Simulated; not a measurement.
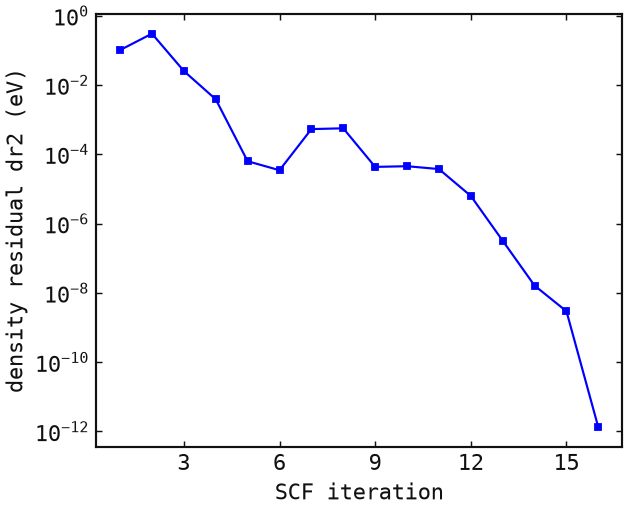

The plot shows the SCF iterations of a calculation: density residual dr2. dr2 is the charge part; the magnetisation has a residual of its own.

BeS (2 atoms in the cell), run with an electronic-structure code.

```
crystal:
  lattice:
    - [2.9413850405, 0.0, 0.0]
    - [0.0, 2.9413850405, 0.0]
    - [0.0, 0.0, 2.9413850405]
  atoms:
    - { symbol: Be, position: [0.0, 0.0, 0.0] }
    - { symbol: S, position: [0.5, 0.5, 0.5] }
kpoints:
  mp_grid: { grid: [6, 6, 6] }
hamiltonian:
  xc: pbe
scf:
  occupations: { method: fermi_dirac, width: 0.02 }
  n_extra_bands: 4
  max_iter: 90
output:
  forces: true
  stress: true
  eigenvalues: true
magnetization:
  spin_polarized: true
  initial_magnetization: 2.0
```

Command:
```bash
dft run input.yaml --threads 4 --pin off --max-ram 3686MiB --backend cpu --events-out ev --progress --plain --runs-dir out
```

### How did this run end?

Converged, in 16 iterations. The residual falls unevenly and jumps up by a factor of two or more twice on the way down. The program keeps the magnetisation out of the quasi-Newton mixer until iteration 8 and then restarts the mixer with it.

### What is the residual at the start and at the end?

It starts near 0.1 and ends near 10⁻¹² eV.

The run behind this (2 atoms in its input) needed 0.84 s of wall time on 4 threads of Arm Neoverse N1, with a peak memory of 0.24 GiB. The host was shared, so the time is rough. The program was a development build.
